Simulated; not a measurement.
# H on Ti(0001): change of the work function

Aim: the work function of Ti(0001) at several coverages of H (fcc site), and the dipole that each adsorbate carries.

Calculated with an electronic-structure code; plane-wave DFT, PBE, built-in PAW (set soft_1); PAW set soft_1.

### 1. The structure

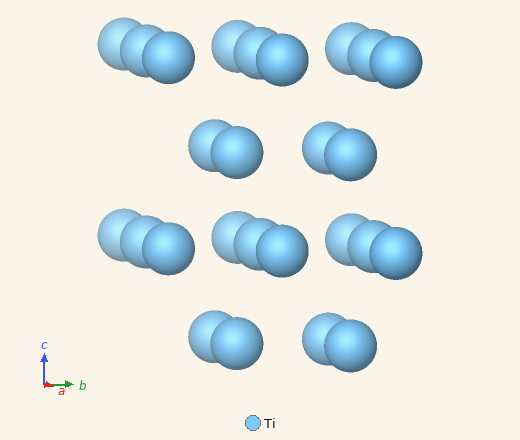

Start, viewed from the side, with the c axis up; titanium blue. 2×2×1 cells are drawn. Some periodic images of atoms are drawn too.

The cell holds 4 atoms: 4 Ti. Cell: a = 2.950 Å, b = 2.950 Å, c = 25.027 Å, α = 90.0°, β = 90.0°, γ = 60.0°. Vacuum lies along c.

### 2. The clean slab

The bare slab comes first, as the zero from which every change is counted. The two lowest layers are held at bulk places and the upper ones relax. The dipole correction removes the false field that a one-sided slab makes across the periodic vacuum, so each face gets a flat vacuum level of its own.

The input, input.yaml:

```yaml
crystal:
  lattice:
    - [2.95, 0.0, 0.0]
    - [1.475, 2.5547749412, 0.0]
    - [0.0, 0.0, 25.0269]
  atoms:
    - { symbol: Ti, position: [0.6666666667, 0.6666666667, 0.3596130564] }
    - { symbol: Ti, position: [0.0, 0.0, 0.4532043521] }
    - { symbol: Ti, position: [0.6666666667, 0.6666666667, 0.5467956479] }
    - { symbol: Ti, position: [0.0, 0.0, 0.6403869436] }
kpoints:
  mp_grid: { grid: [12, 12, 1] }
hamiltonian:
  xc: pbe
  pseudopotentials: { kind: paw, paw: { folder: soft_1 } }
scf:
  occupations: { method: fermi_dirac, width: 0.1 }
  convergence: { dr2_threshold: 1.0e-08 }
efield:
  axis: 3
  dipole_correction: true
  ramp_position: 0.97
  ramp_width: 0.06
relax:
  f_tol: 0.02
  max_steps: 60
  constraints: [{ sites: [0, 1] }]
output:
  write_potential: true
  write_density: true
  volumetric_format: npy
```

Started as:

```
$ dft run input.yaml --threads 4 --pin off --max-ram 16384MiB --backend cpu --events-out ev --progress --plain --runs-dir out
```

Numbers of over 12 decimals in the logs are rounded to 6 here.

The log of the run:

```text
Engine: dft, aarch64-unknown-linux-gnu
Pseudopotentials: kind: paw
Pseudopotential: Ti, paw, valence charge 12, recommended cutoff 420 eV (normal), soft_1/Ti.paw
Functional definition: PBE
  parameter kappa = 0.804
  parameter beta = 0.066725
  exchange = pbe_x(kappa = kappa, mu = beta*pi^2/3)
  correlation = pbe_c(beta = beta)
Crystal: 4 atoms, lattice volume = 188.617 Å³
Basis set: ecut = 420 eV, 3611 PW (Γ), exchange–correlation on 40×40×360 points (8 copies of the dense FFT grid, shifted against one another)
Bands: 29, of which v1, the nominal top of the filled ones, is band 24 counted from 1 (23 counted from 0)
Symmetry: 6 space group operations
k-points: 19 of 144 (time reversal used)
Non-local potential: Ti, projectors of the file, l = 0: 3, l = 1: 2, l = 2: 3, l = 3: 1
PAW form: soft (Blöchl's): semilocal exchange-correlation on the pseudo side does not see the compensation charge
PAW one-centre angular grid: Ti, 590 points (default); XC on 64 Gauss nodes
Initial density: superposition of atomic densities (neutral atoms: chi_scale 0, normalization atom)
Initial wavefunctions: pseudopotential atomic-orbital guess
Functional: x = pbe(κ = 0.804, μ = 0.219515), c = pbe(β = 0.066725)
SCF iter   1: F=—  HF=-10000.227959 eV  |F-HF|=—  |Δ(HF+E_count)|=         —  Δρ=5.77e-2  dr2=7.56e1  ethr=3.10e-3  p=0.000 e·Å  D=1.73e-14 V/Å  ΔV_dip=-0.00 eV  dr2_dipole=2.93e-9  V_vac-E_F(+/−)=7.80/7.80 eV  ⟨swp⟩=9.5  Hψ=2740  notcnv=0
efield: sawtooth ramp at fractional position 0.9700 (set: `efield.ramp_position`, or a place that a band, a saddle search or an elastic batch's reference lends), width 0.0600; the density the first Hamiltonian is built on has a dipole p = 0.000 e·Å; the dipole correction subtracts the counter field D = 1.73e-14 V/Å, which shifts the + side's vacuum level by -0.00 eV against the − side's; the planar-averaged density in the ramp window peaks in size at 1.4e-6 e/Å³
preconditioner: auto → LDOS  [metal: Δε(μ)=0.014 eV  Ē_g=2.624 eV  σ=0.100 eV  W_gap=0.04  n_scr=16 (ndim 8)  ℏωp=10.8 eV  f_vac=0.537  D(μ)=6.50/eV (n_scr^D=36)  β→1.0]
SCF iter   2: F=—  HF=-9998.497186 eV  |F-HF|=—  |Δ(HF+E_count)|=    1.73e0  Δρ=4.13e-2  dr2=4.34e1  ethr=3.10e-3  p=-0.002 e·Å  D=-1.55e-3 V/Å  ΔV_dip=0.04 eV  dr2_dipole=1.32e-3  V_vac-E_F(+/−)=2.66/2.62 eV  ⟨swp⟩=5.8  Hψ=4154  notcnv=0
automatic band count: the SCF goes on with 34 bands, as 29 were too few: the levels above may hold too much charge
SCF iter   3: F=—  HF=-9996.865243 eV  |F-HF|=—  |Δ(HF+E_count)|=    1.63e0  Δρ=6.81e-3  dr2=7.61e-1  ethr=3.10e-3  p=0.001 e·Å  D=6.91e-4 V/Å  ΔV_dip=-0.02 eV  dr2_dipole=1.49e-4  V_vac-E_F(+/−)=5.13/5.15 eV  ⟨swp⟩=4.1  Hψ=1615  notcnv=0
SCF iter   4: F=—  HF=-9996.825866 eV  |F-HF|=—  |Δ(HF+E_count)|=   3.94e-2  Δρ=3.71e-3  dr2=6.74e-2  ethr=1.59e-3  p=0.000 e·Å  D=1.51e-4 V/Å  ΔV_dip=-0.00 eV  dr2_dipole=2.51e-4  V_vac-E_F(+/−)=4.67/4.68 eV  ⟨swp⟩=1.9  Hψ=812  notcnv=0
SCF iter   5: F=—  HF=-9996.827555 eV  |F-HF|=—  |Δ(HF+E_count)|=   1.69e-3  Δρ=2.10e-3  dr2=8.40e-3  ethr=1.40e-4  p=0.000 e·Å  D=1.64e-4 V/Å  ΔV_dip=-0.00 eV  dr2_dipole=1.26e-5  V_vac-E_F(+/−)=4.56/4.57 eV  ⟨swp⟩=2.1  Hψ=983  notcnv=0
SCF iter   6: F=—  HF=-9996.826495 eV  |F-HF|=—  |Δ(HF+E_count)|=   1.06e-3  Δρ=4.65e-4  dr2=2.03e-3  ethr=1.75e-5  p=0.000 e·Å  D=5.06e-5 V/Å  ΔV_dip=-0.00 eV  dr2_dipole=3.35e-5  V_vac-E_F(+/−)=4.49/4.50 eV  ⟨swp⟩=2.9  Hψ=1256  notcnv=0
SCF iter   7: F=—  HF=-9996.826642 eV  |F-HF|=—  |Δ(HF+E_count)|=   1.47e-4  Δρ=2.32e-4  dr2=2.08e-4  ethr=4.22e-6  p=0.000 e·Å  D=5.91e-6 V/Å  ΔV_dip=-0.00 eV  dr2_dipole=8.82e-6  V_vac-E_F(+/−)=4.44/4.44 eV  ⟨swp⟩=1.9  Hψ=688  notcnv=0
SCF iter   8: F=—  HF=-9996.826639 eV  |F-HF|=—  |Δ(HF+E_count)|=   3.45e-6  Δρ=1.18e-4  dr2=9.36e-5  ethr=4.34e-7  p=-0.000 e·Å  D=-7.94e-6 V/Å  ΔV_dip=0.00 eV  dr2_dipole=1.62e-6  V_vac-E_F(+/−)=4.42/4.42 eV  ⟨swp⟩=2.2  Hψ=922  notcnv=0
SCF iter   9: F=—  HF=-9996.826695 eV  |F-HF|=—  |Δ(HF+E_count)|=   5.62e-5  Δρ=3.58e-5  dr2=1.10e-5  ethr=1.95e-7  p=-0.000 e·Å  D=-5.26e-6 V/Å  ΔV_dip=0.00 eV  dr2_dipole=2.47e-7  V_vac-E_F(+/−)=4.42/4.42 eV  ⟨swp⟩=1.6  Hψ=674  notcnv=0
SCF iter  10: F=—  HF=-9996.826703 eV  |F-HF|=—  |Δ(HF+E_count)|=   8.47e-6  Δρ=9.07e-6  dr2=2.30e-7  ethr=2.29e-8  p=-0.000 e·Å  D=-1.67e-6 V/Å  ΔV_dip=0.00 eV  dr2_dipole=8.08e-9  V_vac-E_F(+/−)=4.41/4.41 eV  ⟨swp⟩=1.9  Hψ=721  notcnv=0
SCF iter  11: F=—  HF=-9996.826719 eV  |F-HF|=—  |Δ(HF+E_count)|=   1.58e-5  Δρ=3.27e-6  dr2=2.32e-8  ethr=4.79e-10  p=-0.000 e·Å  D=-9.06e-7 V/Å  ΔV_dip=0.00 eV  dr2_dipole=6.89e-12  V_vac-E_F(+/−)=4.41/4.41 eV  ⟨swp⟩=3.4  Hψ=1252  notcnv=0
SCF iter  12: F=-9996.826719 eV  HF=-9996.826719 eV  |F-HF|=9.68e-9  |Δ(HF+E_count)|=   1.43e-8  Δρ=1.17e-6  dr2=2.72e-9  ethr=2.08e-11  p=0.000 e·Å  D=1.03e-7 V/Å  ΔV_dip=-0.00 eV  dr2_dipole=2.37e-11  V_vac-E_F(+/−)=4.41/4.41 eV  ⟨swp⟩=9.2  Hψ=3756  notcnv=0
SCF 1 converged in 12 iterations: F = -9996.826719 eV  dr2 = 2.72e-9
  greatest PAW one-centre occupation: 0.999 electrons in one spin orbital (limit 2), on the Ti atom at site 1 (counted from 0), in its partial waves of l = 0
relax step   1: F+E_penalty+E_count = -9996.82671899 eV  Δ(F+E_penalty+E_count) = +0.000e0 eV  max|allowed force component| = 6.136e-1 eV/Å  Δτ_max = 0.0000 Å  (12 SCF iters, accepted)
Bands: 34, of which v1, the nominal top of the filled ones, is band 24 counted from 1 (23 counted from 0)
Initial density: handed on by an earlier stage of this run
Initial wavefunctions: those handed on with the density
SCF iter   1: F=—  HF=-9997.025411 eV  |F-HF|=—  |Δ(HF+E_count)|=         —  Δρ=1.57e-2  dr2=3.17e0  ethr=3.10e-3  p=-0.000 e·Å  D=-4.12e-7 V/Å  ΔV_dip=0.00 eV  dr2_dipole=1.49e-1  V_vac-E_F(+/−)=4.45/4.45 eV  ⟨swp⟩=4.9  Hψ=1957  notcnv=0
efield: sawtooth ramp at fractional position 0.9700 (set: `efield.ramp_position`, or a place that a band, a saddle search or an elastic batch's reference lends), width 0.0600; the density the first Hamiltonian is built on has a dipole p = -0.000 e·Å; the dipole correction subtracts the counter field D = -4.12e-7 V/Å, which shifts the + side's vacuum level by +0.00 eV against the − side's; the planar-averaged density in the ramp window peaks in size at 3.9e-6 e/Å³
preconditioner: auto → LDOS  [metal: Δε(μ)=0.008 eV  Ē_g=2.864 eV  σ=0.100 eV  W_gap=0.02  n_scr=16 (ndim 8)  ℏωp=10.8 eV  f_vac=0.560  D(μ)=7.31/eV (n_scr^D=62)  β→1.0]
[...]
SCF iter   7: F=—  HF=-9996.866004 eV  |F-HF|=—  |Δ(HF+E_count)|=   1.21e-5  Δρ=3.78e-5  dr2=4.56e-6  ethr=1.29e-7  p=0.005 e·Å  D=4.58e-3 V/Å  ΔV_dip=-0.11 eV  dr2_dipole=1.08e-6  V_vac-E_F(+/−)=4.32/4.43 eV  ⟨swp⟩=2.0  Hψ=789  notcnv=0
SCF iter   8: F=—  HF=-9996.866037 eV  |F-HF|=—  |Δ(HF+E_count)|=   3.29e-5  Δρ=1.42e-5  dr2=1.60e-6  ethr=9.50e-9  p=0.005 e·Å  D=4.32e-3 V/Å  ΔV_dip=-0.11 eV  dr2_dipole=3.06e-7  V_vac-E_F(+/−)=4.32/4.43 eV  ⟨swp⟩=2.4  Hψ=961  notcnv=0
SCF iter   9: F=—  HF=-9996.866037 eV  |F-HF|=—  |Δ(HF+E_count)|=   1.96e-7  Δρ=5.12e-6  dr2=7.14e-8  ethr=3.33e-9  p=0.004 e·Å  D=4.27e-3 V/Å  ΔV_dip=-0.11 eV  dr2_dipole=1.51e-10  V_vac-E_F(+/−)=4.32/4.43 eV  ⟨swp⟩=2.1  Hψ=784  notcnv=0
SCF iter  10: F=—  HF=-9996.866038 eV  |F-HF|=—  |Δ(HF+E_count)|=   4.68e-8  Δρ=1.65e-6  dr2=1.65e-8  ethr=2.08e-11  p=0.004 e·Å  D=4.26e-3 V/Å  ΔV_dip=-0.11 eV  dr2_dipole=9.55e-10  V_vac-E_F(+/−)=4.32/4.43 eV  ⟨swp⟩=10.0  Hψ=4018  notcnv=0
SCF iter  11: F=-9996.866038 eV  HF=-9996.866038 eV  |F-HF|=7.69e-10  |Δ(HF+E_count)|=   7.76e-9  Δρ=6.24e-7  dr2=1.25e-9  ethr=2.08e-11  p=0.004 e·Å  D=4.26e-3 V/Å  ΔV_dip=-0.11 eV  dr2_dipole=1.41e-10  V_vac-E_F(+/−)=4.32/4.43 eV  ⟨swp⟩=8.6  Hψ=3388  notcnv=0
SCF 2 converged in 11 iterations: F = -9996.866038 eV  dr2 = 1.25e-9
relax step   2: F+E_penalty+E_count = -9996.86603752 eV  Δ(F+E_penalty+E_count) = -3.932e-2 eV  max|allowed force component| = 4.335e-1 eV/Å  Δτ_max = 0.1966 Å  (11 SCF iters, accepted)
iter 1 solved again at ethr=1.58e-3 eV; its pass at ethr=3.10e-3 eV (dr2=7.57e-1 eV) is discarded
SCF iter   1: F=—  HF=-9996.915279 eV  |F-HF|=—  |Δ(HF+E_count)|=         —  Δρ=7.75e-3  dr2=8.65e-1  ethr=1.58e-3  p=0.004 e·Å  D=4.26e-3 V/Å  ΔV_dip=-0.11 eV  dr2_dipole=3.94e-2  V_vac-E_F(+/−)=4.31/4.42 eV  ⟨swp⟩=1.0  Hψ=2222  notcnv=0
efield: sawtooth ramp at fractional position 0.9700 (set: `efield.ramp_position`, or a place that a band, a saddle search or an elastic batch's reference lends), width 0.0600; the density the first Hamiltonian is built on has a dipole p = 0.004 e·Å; the dipole correction subtracts the counter field D = 4.26e-3 V/Å, which shifts the + side's vacuum level by -0.11 eV against the − side's; the planar-averaged density in the ramp window peaks in size at 3.3e-6 e/Å³
preconditioner: auto → LDOS  [metal: Δε(μ)=0.012 eV  Ē_g=2.792 eV  σ=0.100 eV  W_gap=0.03  n_scr=16 (ndim 8)  ℏωp=10.8 eV  f_vac=0.555  D(μ)=7.84/eV (n_scr^D=74)  β→1.0]
SCF iter   2: F=—  HF=-9996.887528 eV  |F-HF|=—  |Δ(HF+E_count)|=   2.78e-2  Δρ=3.85e-3  dr2=1.30e-1  ethr=1.58e-3  p=-0.001 e·Å  D=-1.06e-3 V/Å  ΔV_dip=0.03 eV  dr2_dipole=2.36e-4  V_vac-E_F(+/−)=4.46/4.44 eV  ⟨swp⟩=2.1  Hψ=803  notcnv=0
SCF iter   3: F=—  HF=-9996.883364 eV  |F-HF|=—  |Δ(HF+E_count)|=   4.16e-3  Δρ=1.02e-3  dr2=7.67e-3  ethr=2.70e-4  p=0.001 e·Å  D=1.34e-3 V/Å  ΔV_dip=-0.03 eV  dr2_dipole=2.61e-4  V_vac-E_F(+/−)=4.39/4.43 eV  ⟨swp⟩=2.0  Hψ=876  notcnv=0
SCF iter   4: F=—  HF=-9996.882819 eV  |F-HF|=—  |Δ(HF+E_count)|=   5.45e-4  Δρ=2.16e-4  dr2=1.82e-4  ethr=1.60e-5  p=0.001 e·Å  D=1.36e-3 V/Å  ΔV_dip=-0.03 eV  dr2_dipole=4.10e-5  V_vac-E_F(+/−)=4.39/4.43 eV  ⟨swp⟩=2.0  Hψ=781  notcnv=0
SCF iter   5: F=—  HF=-9996.882842 eV  |F-HF|=—  |Δ(HF+E_count)|=   2.32e-5  Δρ=8.50e-5  dr2=4.05e-5  ethr=3.80e-7  p=0.002 e·Å  D=1.57e-3 V/Å  ΔV_dip=-0.04 eV  dr2_dipole=6.24e-6  V_vac-E_F(+/−)=4.39/4.43 eV  ⟨swp⟩=2.1  Hψ=876  notcnv=0
SCF iter   6: F=—  HF=-9996.882884 eV  |F-HF|=—  |Δ(HF+E_count)|=   4.23e-5  Δρ=3.27e-5  dr2=6.64e-6  ethr=8.44e-8  p=0.002 e·Å  D=1.76e-3 V/Å  ΔV_dip=-0.04 eV  dr2_dipole=1.46e-7  V_vac-E_F(+/−)=4.38/4.42 eV  ⟨swp⟩=2.1  Hψ=818  notcnv=0
SCF iter   7: F=—  HF=-9996.882901 eV  |F-HF|=—  |Δ(HF+E_count)|=   1.68e-5  Δρ=1.42e-5  dr2=1.09e-6  ethr=1.38e-8  p=0.002 e·Å  D=1.89e-3 V/Å  ΔV_dip=-0.05 eV  dr2_dipole=1.47e-7  V_vac-E_F(+/−)=4.38/4.42 eV  ⟨swp⟩=2.1  Hψ=850  notcnv=0
SCF iter   8: F=—  HF=-9996.882901 eV  |F-HF|=—  |Δ(HF+E_count)|=   1.72e-7  Δρ=5.88e-6  dr2=2.70e-7  ethr=2.26e-9  p=0.002 e·Å  D=1.96e-3 V/Å  ΔV_dip=-0.05 eV  dr2_dipole=1.58e-8  V_vac-E_F(+/−)=4.37/4.42 eV  ⟨swp⟩=2.2  Hψ=896  notcnv=0
SCF iter   9: F=-9996.882901 eV  HF=-9996.882901 eV  |F-HF|=7.60e-9  |Δ(HF+E_count)|=   1.82e-8  Δρ=1.69e-6  dr2=8.05e-9  ethr=2.08e-11  p=0.002 e·Å  D=2.00e-3 V/Å  ΔV_dip=-0.05 eV  dr2_dipole=9.05e-12  V_vac-E_F(+/−)=4.37/4.42 eV  ⟨swp⟩=8.4  Hψ=4580  notcnv=0
SCF 3 converged in 9 iterations: F = -9996.882901 eV  dr2 = 8.05e-9
relax step   3: F+E_penalty+E_count = -9996.88290144 eV  Δ(F+E_penalty+E_count) = -1.686e-2 eV  max|allowed force component| = 1.166e-2 eV/Å  Δτ_max = 0.0905 Å  (9 SCF iters, accepted)
NSCF: frozen V_eff on 19 k-points
the band table was solved once a step of the walk had ended and its energy, with any forces and stress, was formed, with the checks that follow a solve (2999 applications of the Hamiltonian). They found nothing against the state; the energy, forces and stress were not computed again (output.eigenvalues in the input reference)
WARN: The output density's exchange-correlation potential varies sharply where the density is thin. Do not read a vacuum level from v_tot or v_xc, or from such a field of the output density. On a cell that repeats whose density bears no net charge and no dipole along the vacuum's axis use v_es (v_loc + v_h of the components); under efield.dipole_correction with no amplitude use v_es + v_field, which holds any externa [...]
SCF converged after 9 iterations
Free energy (F): -9996.882901 eV
Harris-Foulkes:  -9996.882901 eV  (|F-HF|=7.60e-9)
Internal energy: -9996.629962 eV  (E = F + TS)
E sigma→0 (E₀):  -9996.756432 eV
Entropy (-TS):   -0.252939 eV (-63.235 meV/atom)
Fermi energy:    2.256908 eV
Dipole field:    D = 0.002001 V/Å  (p = 0.002085 e·Å, saw-weighted, corrected)
Work function:   Φ+ = 4.3737 eV   Φ− = 4.4238 eV
Levels:          The Fermi level and band energies are counted from a zero that moves with the ramp; work functions are not
--- Per-component energies (eV) ---
  E_band       = -1162.329228
  E_kinetic    = 1121.697168
  E_local      = -50414.510926  (includes V_loc(G=0)·N_el)
  E_nonlocal   = 242.662553
  E_hartree    = 24580.925726
  E_xc         = -461.869374
  E_vxc        = -578.038291  (∫ρ·V_xc dr)
  E_paw        = -4168.869057  (= ΣΔE_a)
  E_vpaw       = -695.979710  (= ΣTr[D̂ρ^β])
  E_aug_tail   = -0.000322  (compensation charges beyond the density's cutoff)
  E_efield     = 0.000002  (sawtooth field / dipole correction)
  E_vefield    = 0.000924  (∫n·V_field dr)
  E_ewald      = 19103.334269
  E_smearing   = -0.252939  (= −TS)
  E_closure    = 0.000000  (closes the sum)
  Σ components = -9996.882901   (vs F -9996.882901, Δ=0.00e0)
--- Forces (eV/Å), atoms counted from 1 ---
  atom   1  Ti     0.00000000     0.00000000     0.60815871
  atom   2  Ti    -0.00000000    -0.00000000    -0.58781100
  atom   3  Ti     0.00000000     0.00000000    -0.00861750
  atom   4  Ti     0.00000000    -0.00000000    -0.01166298
  max |Σ_I F_I| component: 6.72e-5 eV/Å
--- Band table (eV; the first three rows and the last of 19) ---
  k-point 0: bands = [... 20 lower, 2.0178, 2.2483, 2.6827, 2.7609, 2.9021, 2.9021, 2.9751, 2.9751, ... 6 higher]
  k-point 1: bands = [... 20 lower, 1.9561, 2.2162, 2.5065, 2.6113, 2.8117, 2.9036, 3.0063, 3.0561, ... 6 higher]
  k-point 2: bands = [... 20 lower, 1.7152, 1.9865, 2.1180, 2.4241, 2.5283, 2.6941, 2.9689, 3.2036, ... 6 higher]
  k-point 18: bands = [... 20 lower, 1.0938, 1.4749, 1.5589, 2.2050, 2.2130, 2.3467, 2.3840, 2.5373, ... 6 higher]
--- Relaxed structure (3 steps of the walk, 3 accepted, 0 SCFs on fresh bases) ---
  F+E_penalty+E_count = -9996.88290144 eV   max|allowed force component| = 1.166e-2 eV/Å
  atoms:
    - { symbol: Ti, position: [0.666667, 0.666667, 0.3596130564] }
    - { symbol: Ti, position: [0.0, 0.0, 0.4532043521] }
    - { symbol: Ti, position: [0.666667, 0.666667, 0.549504] }
    - { symbol: Ti, position: [0, 0, 0.636147] }
```

It took 8.8 s on 4 threads of Arm Neoverse V2, shared host; peak memory 0.5 GiB; 33 s of CPU time.

The steps of the relaxation:

```
step  energy less that of the first step (eV)  largest force component (eV/Å)
   1                                   0.0000                          0.6136
   2                                  -0.0393                          0.4335
   3                                  -0.0562                          0.0117
```

Forces are held to the 6 operations that the run works with; a distortion that breaks them can't arise in this run.

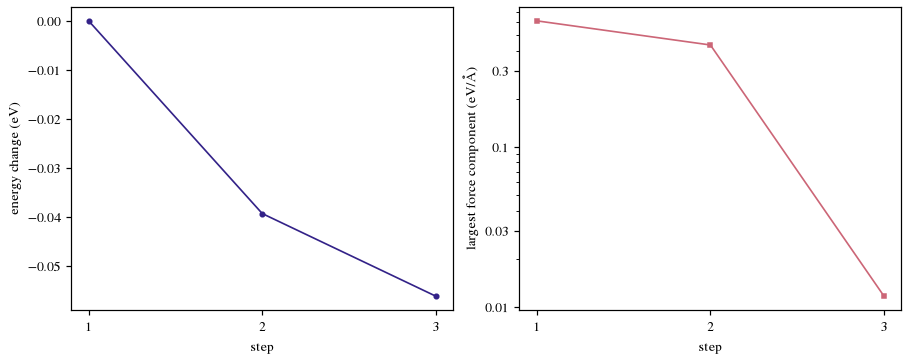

Energy and largest force along the relaxation.

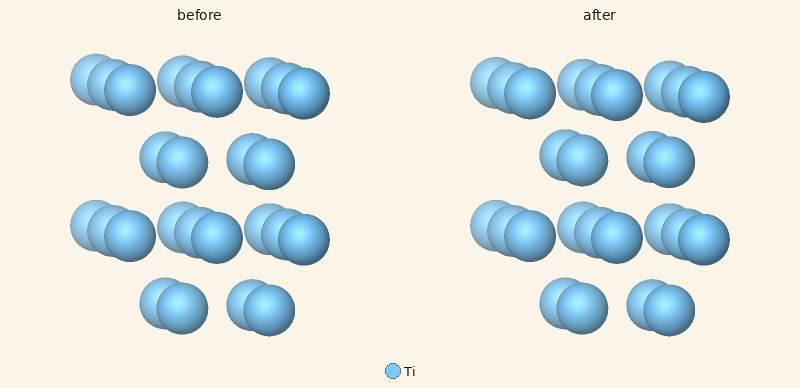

Before and after, at one scale.

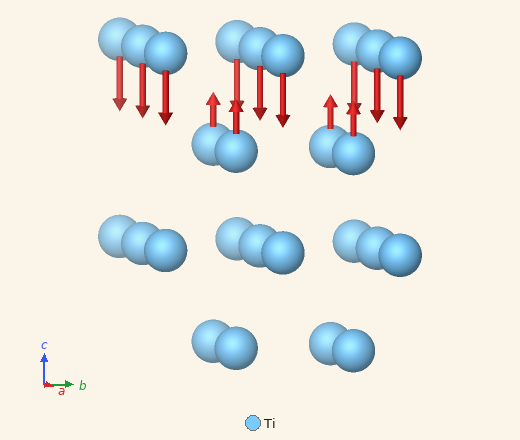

Displacements in the relaxation, exaggerated; the longest in the cell stands for 0.11 Å. 2×2×1 cells are drawn. Some periodic images of atoms are drawn too.

The atoms that moved most (Å):

| atom | dx | dy | dz | length |
| --- | --- | --- | --- | --- |
| Ti4 | 0.000 | 0.000 | -0.106 | 0.106 |
| Ti3 | 0.000 | 0.000 | 0.068 | 0.068 |

Final coordinates:

```xyz
4
Lattice="2.9500 0.0000 0.0000 1.4750 2.5548 0.0000 0.0000 0.0000 25.0269" Properties=species:S:1:pos:R:3
Ti    2.9500    1.7032    9.0000
Ti    0.0000    0.0000   11.3423
Ti    2.9500    1.7032   13.7524
Ti    0.0000    0.0000   15.9208
```

This step gave:

| Property | Result |
| --- | --- |
| energy at zero smearing | -9996.7564 eV |
| work function, upper face | 4.374 eV |
| work function, lower face | 4.424 eV |
| dipole along the normal | 0.002085 e·Å |
| step between the vacuum levels | -0.05007 eV |

Running mean over 2.342 Å of the planar mean; the ramp of the sawtooth is left out. The electron's electrostatic potential energy less the Fermi level by z:

| z (Å) | electron's electrostatic potential energy less the Fermi level (eV) |
| --- | --- |
| 4 | 4.42 |
| 5 | 4.40 |
| 6 | 4.24 |
| 7 | 2.88 |
| 8 | -3.56 |
| 9 | -7.41 |
| 10 | -7.27 |
| 11 | -7.26 |
| 12 | -7.03 |
| 13 | -6.97 |
| 14 | -7.63 |
| 15 | -8.44 |
| 16 | -7.48 |
| 17 | -2.99 |
| 18 | 3.07 |
| 19 | 4.22 |
| 20 | 4.36 |
| 21 | 4.37 |

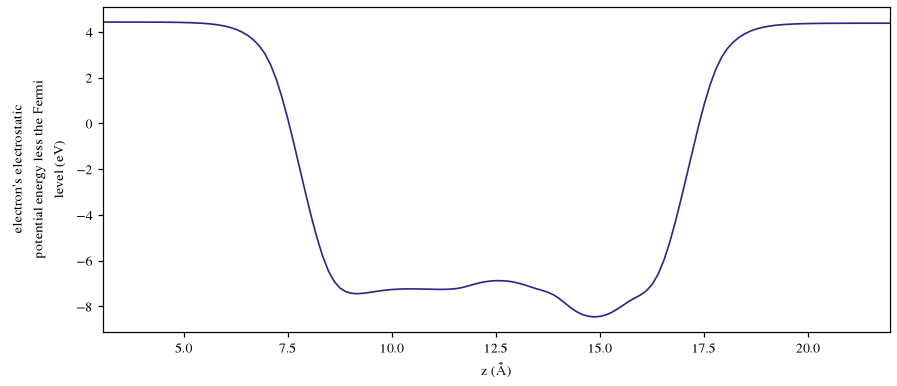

Electron's electrostatic potential energy less the Fermi level, plotted against z.

The relaxation took 3 steps and lowered the energy by 0.056 eV; the largest force on the free atoms ends at 0.012 eV/Å.

The work function of the upper face is 4.37 eV.

(Part 1 of 4 ends here.)

[Logs are printed without paths, hosts, clocks, repeated set-up lines and the standing remarks that a program may print on its own settings, such as how far it seeks lower states.]

[Hosts, paths, dates, database ids (printed as entryN), source tags and the programs' standing remarks are cut or masked in the printed files.]

[Maps of the electrostatic potential energy from the program leave out the sawtooth potential of an applied field or a dipole correction, so their vacuum need not be flat; planar profiles and work functions include it.]
